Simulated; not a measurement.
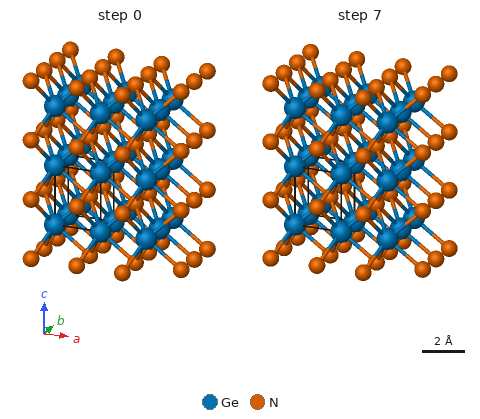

The structure of solid GeN (built on the tungsten carbide_187 type) before (left) and after (right) a relaxation, at one scale.

Style: ball-and-stick. Shown: the cell of the calculation, repeated 2 × 2 × 2 with one cell outlined, slightly off an axis.

Case: tungsten carbide type (P-6m2, No. 187).

All numbers below come from DFT PBE, scalar-relativistic, plane waves, PAW. Settings: plane-wave cutoff 420 eV; k-point mesh 24 × 24 × 20; occupations gaussian; smearing width 0.1 eV; no spin polarisation; cell and atoms relaxed; force threshold 0.01 eV/Å; at most 80 steps.

Q: Summarise the run.

A: After 4 accepted moves (7 points after the start) the energy has fallen by 10.0 meV per atom. All forces vanish by symmetry, so only the cell relaxes. The pressure goes from −0.48 to 0.00 GPa. The line search rejected the trial step at point 1 of the run, counted from 0. At 2 points the geometry stayed and the basis and grid were re-selected for the new cell (energy shift of 0.3 meV per atom at most each time). The atoms keep their places relative to the cell (all moves are under 0.005 Å). The drawn cell changes as follows: a = b 2.982 → 3.017 Å (+1.2 %), c 2.908 → 2.858 Å (−1.7 %); the volume changes by +0.6 %. The space group stays P-6m2 (No. 187).

Run time: the PBE cell relaxation behind this (2 atoms in its input) needed 2.9 min on one thread of Arm Neoverse V1, with a peak memory of 0.55 GiB. Launch command: `dft run input.yaml --threads 1 --pin off --max-ram 2560MiB --backend cpu --events-out ev --progress --plain --runs-dir out`. The host was shared with other jobs. The program was a development build.
